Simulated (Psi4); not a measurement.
## Run report: C₂F₄, excited-state calculation

System: C₂F₄, SMILES FC(F)=C(F)F.
Method: TDA (PBE)/cc-pVDZ, RKS (Psi4 1.11).

The geometry comes from this level: PBE0-D4/def2-TZVP.

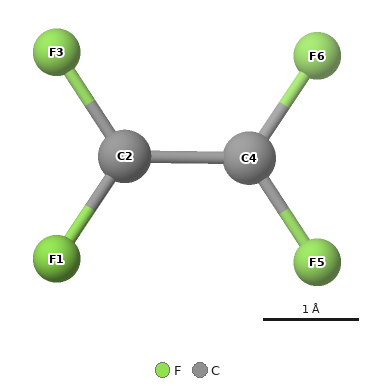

The structure (ball-and-stick view, seen on its broad side; atoms are numbered from 1 in the order of the input).

Input file (c2f4.inp)
```python
memory 1600 MB

molecule mol {
  F      1.169200    -1.134500    -0.708000
  C      0.202500    -0.640200     0.025700
  F     -0.337500    -1.520600     0.832300
  C     -0.188400     0.618800    -0.041100
  F      0.351500     1.499300    -0.847600
  F     -1.155200     1.113100     0.692600
  symmetry c1
}

set globals {
  basis                cc-pVDZ
  puream               true
  scf_type             pk
  dft_radial_points    150
  dft_spherical_points 974
  save_jk              true
}

from psi4.driver.procrouting.response.scf_response import tdscf_excitations
E, wfn = energy('pbe', return_wfn=True)
states = tdscf_excitations(wfn, states=4, tda=True)
```

Launched with:
```bash
psi4 -i c2f4.inp -o c2f4.out -n 1
```

Output
```
Psi4 1.11 release

   => Loading Basis Set <=

    Name: CC-PVDZ
    Role: ORBITAL
    Keyword: BASIS

         ---------------------------------------------------------
                                   SCF
                              RKS Reference
                        1 Threads,   1525 MiB Core
         ---------------------------------------------------------

  ==> Geometry <==

    Molecular point group: c1
    Full point group: C1

    Geometry (in Angstrom), charge = 0, multiplicity = 1:

       Center              X                  Y                   Z               Mass
    ------------   -----------------  -----------------  -----------------  -----------------
         F            1.162187999233    -1.123818999617    -0.700318999617    18.998403162730
         C            0.195487999233    -0.629518999617     0.033381000383    12.000000000000
         F           -0.344512000767    -1.509918999617     0.839981000383    18.998403162730
         C           -0.195412000767     0.629481000383    -0.033418999617    12.000000000000
         F            0.344487999233     1.509981000383    -0.839918999617    18.998403162730
         F           -1.162212000767     1.123781000383     0.700281000383    18.998403162730

  Running in c1 symmetry.

  Rotational constants: A =      0.18518  B =      0.10854  C =      0.06843 [cm^-1]
  Rotational constants: A =   5551.58657  B =   3253.94692  C =   2051.50183 [MHz]
  Nuclear repulsion =  245.555220689731556

  Charge       = 0
  Multiplicity = 1
  Electrons    = 48
  Nalpha       = 24
  Nbeta        = 24

  ==> Algorithm <==

  SCF Algorithm Type is PK.
  DIIS enabled.
  MOM disabled.
  Fractional occupation disabled.
  Guess Type is SAD.
  Energy threshold   = 1.00e-06
  Density threshold  = 1.00e-06
  Integral threshold = 1.00e-12

  ==> Primary Basis <==

  Basis Set: CC-PVDZ
    Blend: CC-PVDZ
    Number of shells: 36
    Number of basis functions: 84
    Number of Cartesian functions: 90
    Spherical Harmonics?: true
    Max angular momentum: 2

  ==> DFT Potential <==

   => LibXC <=

    Version 7.1.2

   => Composite Functional: PBE <=

    PBE GGA Exchange-Correlation Functional

    Deriv               =              1
    GGA                 =           TRUE
    Meta                =          FALSE

    Exchange Hybrid     =          FALSE
    MP2 Hybrid          =          FALSE

   => Exchange Functionals <=

    1.0000     XC_GGA_X_PBE

   => Correlation Functionals <=

    1.0000     XC_GGA_C_PBE

   => LibXC Density Thresholds  <==

    XC_GGA_C_PBE:  1.00E-12
    XC_GGA_X_PBE:  1.00E-15

   => Molecular Quadrature <=

    Radial Scheme          =       TREUTLER
    Pruning Scheme         =           NONE
    Nuclear Scheme         =       TREUTLER

    Blocking Scheme        =         OCTREE
    BS radius alpha        =              1
    Pruning alpha          =              1
    Radial Points          =            150
    Spherical Points       =            974
    Total Points           =         823194
    Total Blocks           =           5635
    Max Points             =            256
    Max Functions          =             84
    Weights Tolerance      =       1.00E-15

  ==> Integral Setup <==

  Using in-core PK algorithm.
   Calculation information:
      Number of atoms:                   6
      Number of AO shells:              36
      Number of primitives:            132
      Number of atomic orbitals:        90
      Number of basis functions:        84

      Integral cutoff                 1.00e-12
      Number of threads:                 1

  Performing in-core PK
  Using 12748470 doubles for integral storage.
  We computed 194838 shell quartets total.
  Whereas there are 222111 unique shell quartets.

  ==> DiskJK: Disk-Based J/K Matrices <==

    J tasked:                  Yes
    K tasked:                   No
    wK tasked:                  No
    Memory [MiB]:              379
    Schwarz Cutoff:          1E-12

  Cached 33.3% of DFT collocation blocks in 0.507 [GiB].

  Minimum eigenvalue in the overlap matrix is 2.3981855544E-03.
  Reciprocal condition number of the overlap matrix is 6.2250612902E-04.
    Using symmetric orthogonalization.

  ==> Pre-Iterations <==

  SCF Guess: Superposition of Atomic Densities via on-the-fly atomic UHF (no occupation information).

   -------------------------
    Irrep   Nso     Nmo
   -------------------------
     A         84      84
   -------------------------
    Total      84      84
   -------------------------

  ==> Iterations <==

                        Total Energy        Delta E     RMS |[F,P]|

   @RKS iter SAD:  -475.06899427018334   -4.75069e+02   0.00000e+00
   @RKS iter   1:  -475.00842136202965    6.05729e-02   4.88112e-03 DIIS/ADIIS
   @RKS iter   2:  -475.03623449952835   -2.78131e-02   3.89312e-03 DIIS/ADIIS
   @RKS iter   3:  -475.08082499899660   -4.45905e-02   4.24747e-04 DIIS/ADIIS
   @RKS iter   4:  -475.08106820197168   -2.43203e-04   2.73866e-04 DIIS/ADIIS
   @RKS iter   5:  -475.08124914798731   -1.80946e-04   1.42688e-05 DIIS
   @RKS iter   6:  -475.08124958755263   -4.39565e-07   1.25303e-06 DIIS
   @RKS iter   7:  -475.08124958965243   -2.09980e-09   5.08491e-07 DIIS
  Energy and wave function converged.

  ==> Post-Iterations <==

   Electrons on quadrature grid:
      Ntotal   =   47.9999998080 ; deviation = -1.920e-07

    Orbital Energies [Eh]
    ---------------------

    Doubly Occupied:

       1A    -24.322071     2A    -24.322039     3A    -24.322031
       4A    -24.322010     5A    -10.055018     6A    -10.054369
       7A     -1.206935     8A     -1.193035     9A     -1.149943
      10A     -1.138682    11A     -0.726060    12A     -0.593573
      13A     -0.552241    14A     -0.547981    15A     -0.505922
      16A     -0.489752    17A     -0.444567    18A     -0.415888
      19A     -0.390617    20A     -0.385582    21A     -0.382820
      22A     -0.380642    23A     -0.363041    24A     -0.205549

    Virtual:

      25A      0.008604    26A      0.036314    27A      0.094516
      28A      0.111502    29A      0.313374    30A      0.360208
      31A      0.395498    32A      0.406364    33A      0.415565
      34A      0.482166    35A      0.498235    36A      0.509482
      37A      0.524049    38A      0.863308    39A      0.907991
      40A      0.952112    41A      0.958156    42A      0.963883
      43A      1.010530    44A      1.081546    45A      1.146957
      46A      1.147502    47A      1.172853    48A      1.220483
      49A      1.242015    50A      1.245097    51A      1.268019
      52A      1.301501    53A      1.320937    54A      1.386623
      55A      1.579696    56A      1.589209    57A      1.593807
      58A      1.749689    59A      1.876297    60A      2.052563
      61A      2.239669    62A      2.251935    63A      2.266580
      64A      2.501524    65A      3.402416    66A      3.402741
      67A      3.405793    68A      3.408233    69A      3.410480
      70A      3.441360    71A      3.442945    72A      3.446790
      73A      3.452485    74A      3.575321    75A      3.597672
      76A      3.619100    77A      3.677807    78A      3.784134
      79A      3.845882    80A      3.915908    81A      3.947985
      82A      3.967313    83A      4.140476    84A      4.281862

    Final Occupation by Irrep:
              A
    DOCC [    24 ]
    NA   [    24 ]
    NB   [    24 ]

  @RKS Final Energy:  -475.08124958965243

   => Energetics <=

    Nuclear Repulsion Energy =            245.5552206897315557
    One-Electron Energy =               -1147.0519292289836812
    Two-Electron Energy =                 478.6845445627447475
    DFT Exchange-Correlation Energy =     -52.2690856131450445
    Empirical Dispersion Energy =           0.0000000000000000
    VV10 Nonlocal Energy =                  0.0000000000000000
    Total Energy =                       -475.0812495896524297

Computation Completed

Properties will be evaluated at   0.000000,   0.000000,   0.000000 [a0]

Properties computed using the SCF density matrix

 Multipole Moments:

 ------------------------------------------------------------------------------------
     Multipole            Electronic (a.u.)      Nuclear  (a.u.)        Total (a.u.)
 ------------------------------------------------------------------------------------

 L = 1.  Multiply by 2.5417464519 to convert [e a0] to [Debye]
 Dipole X            :          0.0000788            0.0000453            0.0001241
 Dipole Y            :          0.0000777           -0.0000226            0.0000551
 Dipole Z            :         -0.0001085           -0.0000226           -0.0001311
 Magnitude           :                                                    0.0001888

 ------------------------------------------------------------------------------------

	total time  =         20 seconds =       0.33 minutes

******************************************************************************************
**********                               WARNING                                **********
**********       The names of excited state variables changed between 1.5       **********
**********     and 1.6. For a quick solution, remove the symmetry specifier     **********
**********   from the variable name. For full details, see 'Notes on Psivars'   **********
**********                        in the documentation.                         **********
******************************************************************************************

         ---------------------------------------------------------
                         TDSCF excitation energies
         ---------------------------------------------------------

  ==> Options <==

     Residual threshold  : 1.0000e-04
     Initial guess       : denominators
     Reference           : RHF
     Solver type         : TDA (Davidson)

  ==> Requested Excitations <==

      4 singlet states with A symmetry

  ==> Seeking the lowest 4 singlet states with A symmetry

                         Generalized Davidson Solver

  ==> Options <==

    Max number of iterations        = 60
    Eigenvector tolerance           = 1.0000e-04
    Max number of expansion vectors = 800

  => Iterations <=
                           Max[D[value]]     Max[|R|]   # vectors
  DavidsonSolver iter   1:   3.74025e-01  9.47976e-02     16
  DavidsonSolver iter   2:   6.22964e-03  5.80764e-03     20
  DavidsonSolver iter   3:   3.97866e-02  6.30141e-02     24
  DavidsonSolver iter   4:   3.16412e-03  1.51010e-02     27
  DavidsonSolver iter   5:   1.81338e-04  1.25713e-03     28
  DavidsonSolver iter   6:   6.89271e-07  8.79631e-05     29      Converged

******************************************************************************************
**********                               WARNING                                **********
**********  Length-gauge rotatory strengths are **NOT** gauge-origin invariant  **********
******************************************************************************************

                                    Excitation Energy         Total Energy        Oscillator Strength             Rotatory Strength
     #   Sym: GS->ES (Trans)        au              eV              au          au (length)    au (velocity)    au (length)    au (velocity)
    ---- -------------------- --------------- --------------- --------------- --------------- --------------- --------------- ---------------
     1        A->A (1 A)       0.25078         6.82396        -474.83047       0.0000          0.0000         -0.0000          0.0000
     2        A->A (1 A)       0.32255         8.77699        -474.75870       0.0000          0.0000          0.0000         -0.0000
     3        A->A (1 A)       0.33009         8.98222        -474.75116       0.5018          0.0254          0.0001          0.0000
     4        A->A (1 A)       0.33414         9.09247        -474.74711       0.0545          0.0097         -0.0000          0.0000

Contributing excitations
Only contributions with abs(coeff) > 1.00e-01 will be printed:

Excited State    1 (1 A):   0.25078 au   181.69 nm f = 0.0000
  Sums of squares: Xssq =  1.000000e+00
     24a  ->  26a     0.999584 (99.917%)

Excited State    2 (1 A):   0.32255 au   141.26 nm f = 0.0000
  Sums of squares: Xssq =  1.000000e+00
     24a  ->  27a    -0.992039 (98.414%)

Excited State    3 (1 A):   0.33009 au   138.03 nm f = 0.5018
  Sums of squares: Xssq =  1.000000e+00
     16a  ->  25a    -0.156109 ( 2.437%)
     22a  ->  27a     0.142004 ( 2.017%)
     23a  ->  26a    -0.236880 ( 5.611%)
     24a  ->  25a    -0.924396 (85.451%)

Excited State    4 (1 A):   0.33414 au   136.36 nm f = 0.0545
  Sums of squares: Xssq =  1.000000e+00
     24a  ->  28a     0.994728 (98.948%)

******************************************************************************************
**********                               WARNING                                **********
**********       The names of excited state variables changed between 1.5       **********
**********     and 1.6. For a quick solution, remove the symmetry specifier     **********
**********   from the variable name. For full details, see 'Notes on Psivars'   **********
**********                        in the documentation.                         **********
******************************************************************************************

    Psi4 run time: 0:00:53.73
```

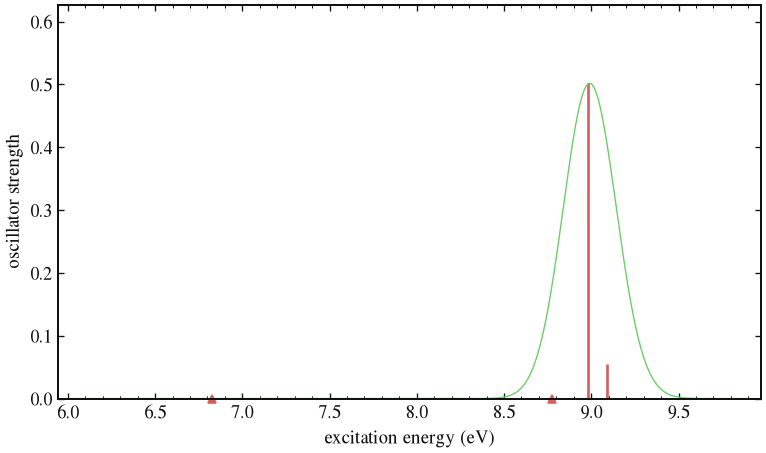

Computed excitations as sticks (degenerate states added up, dark ones marked on the axis), with a Gaussian envelope of 0.35 eV full width at half maximum, scaled to the tallest. Of the 4 states the lowest lies at 6.82 eV (f = 0.000); the strongest line is at 8.98 eV, or 138 nm (f = 0.502).

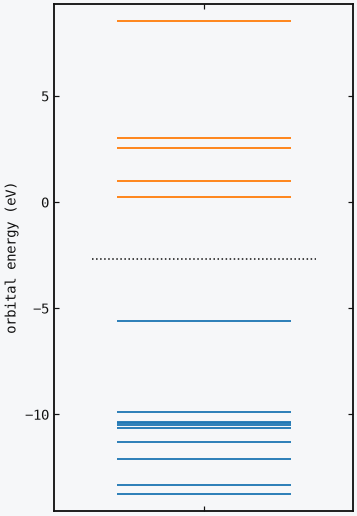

Orbital energies near the frontier; the dotted line parts filled from empty levels, and levels within 0.02 eV of each other stand side by side. Highest filled −5.59 eV, lowest empty 0.23 eV, 5.82 eV apart.

Key numbers

- outcome: converged
- total energy: −475.081250 hartree
- basis functions: 84
- HOMO: −5.59 eV
- LUMO: 0.23 eV
- dipole moment: 0.00 D
- lowest excitation: 6.82 eV
- hardware: 1 thread of Intel Xeon (Sapphire Rapids), 16 GiB of memory available, shared host
- wall time: 55 s
- peak memory: 0.94 GiB
